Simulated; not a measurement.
# NaLuSe₂: zone-centre modes as displacements

NaLuSe₂ (space group P4̄m2, No. 115), with a = 4.315 Å and c = 6.851 Å. The arrows show how the atoms move in two of the vibrations at the zone centre; half a period later all arrows turn round. Modes computed with PBEsol by linear response (a plane-wave cutoff of 420 eV and 6 × 6 × 4 k-points), at the computed lattice constants.

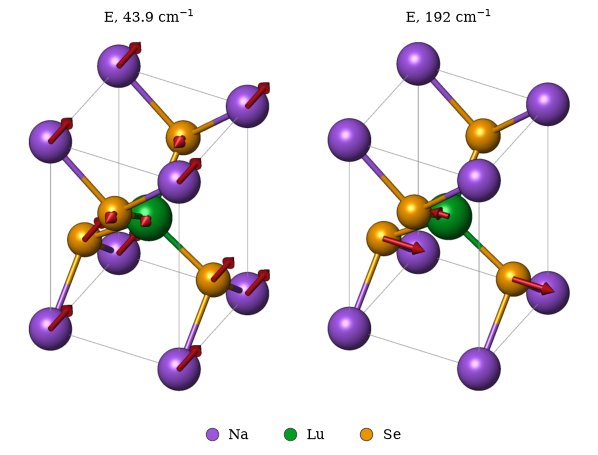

The E mode at 43.9 cm⁻¹ is twofold, so the motion can also point elsewhere; in it Se has 64 % of the kinetic energy. It absorbs no infrared light. The E mode at 192 cm⁻¹ is twofold, so the motion can also point elsewhere; in it Se has 67 % of the kinetic energy. For polar vibrations these are the transverse frequencies; the longitudinal partner, which the crystal's own electric field lifts, lies higher.

The structure was drawn up for calculations; no measured crystal of this kind stands behind it.

Cost of the run (DFPT phonons, PBEsol, NaLuSe2, 4 atoms, k-mesh 6×6×4, cutoff 420 eV): 8.2 min of wall time on 2 threads of Arm Neoverse V1, shared host.
